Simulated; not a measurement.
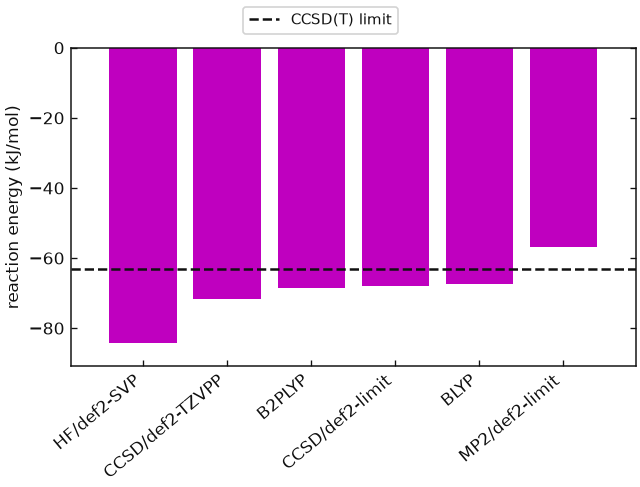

Electronic reaction energy of Si₂H₅SO₂Cl (O[SiH](O)S[SiH2]Cl) + SiH₂OF₂ (O[SiH](F)F) → Si₂H₄O₃F₂ (O[SiH](O)O[SiH](F)F) + SiH₃SCl (S[SiH2]Cl) (SMILES in brackets) at several levels (functionals in def2-TZVPP unless a basis is named), isolated molecules at PBE0-D4 triple-zeta geometries, minima by their frequencies, no zero-point or thermal terms. The line is frozen-core CCSD(T) at the basis limit (MP2 extrapolated from triple and quadruple zeta, plus CCSD(T) less MP2 in a smaller set). B2PLYP holds a correlation term that converges slowly with the basis, so part of the distance to the limit is basis error. No dispersion term is added to B2PLYP. The distance of HF/def2-SVP and CCSD/def2-TZVPP to the limit includes basis error.

> What range do the values span, the line included?

From −84.2 kJ/mol (HF/def2-SVP) to −56.9 kJ/mol (MP2/def2-limit).

> Which level comes closest to the line (CCSD(T) limit), and which misses most?

Closest BLYP (−67.4 kJ/mol), against −63.2 kJ/mol; farthest HF/def2-SVP (−84.2 kJ/mol).

Caveats: one conformer of each flexible molecule.
